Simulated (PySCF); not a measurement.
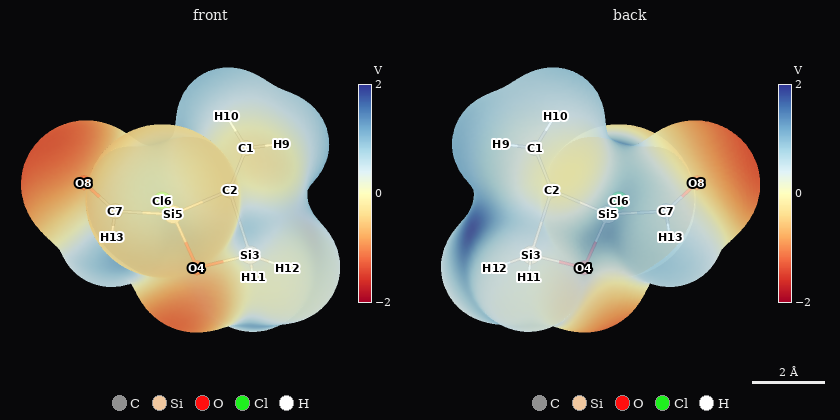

*C3H5ClO2Si2. The molecular electrostatic potential painted on the density surface at 0.001 e/bohr³, seen from the front and from behind; the colour scale runs from red (negative) to blue (positive).*

Geometry: GFN2-xTB.

These are results of PBE0/pcSseg-1, SCF density, gas phase, non-relativistic in PySCF, not measurements.

```xyz
13

C    -1.1436    1.6783   -0.7442
C    -0.7417    0.4824   -0.3497
Si   -1.5033   -1.0601    0.4771
O     0.0400   -1.6997    0.4044
Si    0.8887   -0.5031   -0.3716
Cl    1.5703   -1.1464   -2.1302
C     2.3073    0.0896    0.7711
O     3.2800    0.6820    0.3858
H    -2.1670    2.0019   -0.6226
H    -0.4763    2.3906   -1.2070
H    -1.8697   -0.9348    1.8770
H    -2.3754   -1.8623   -0.3627
H     2.1863   -0.1180    1.8549
```

### Where is the surface potential most negative and most positive?

The most negative region (about −1.3 V) lies over O8, the most positive (about +1.7 V) over Si3. O8 is a likely acceptor of a hydrogen bond.

The PBE0/pcSseg-1 NMR shielding run behind this (13 atoms in its input) took 44 s (wall time) on one thread of Intel Xeon, with a peak memory of 0.82 GiB. The host was shared with other jobs, which can slow a run.
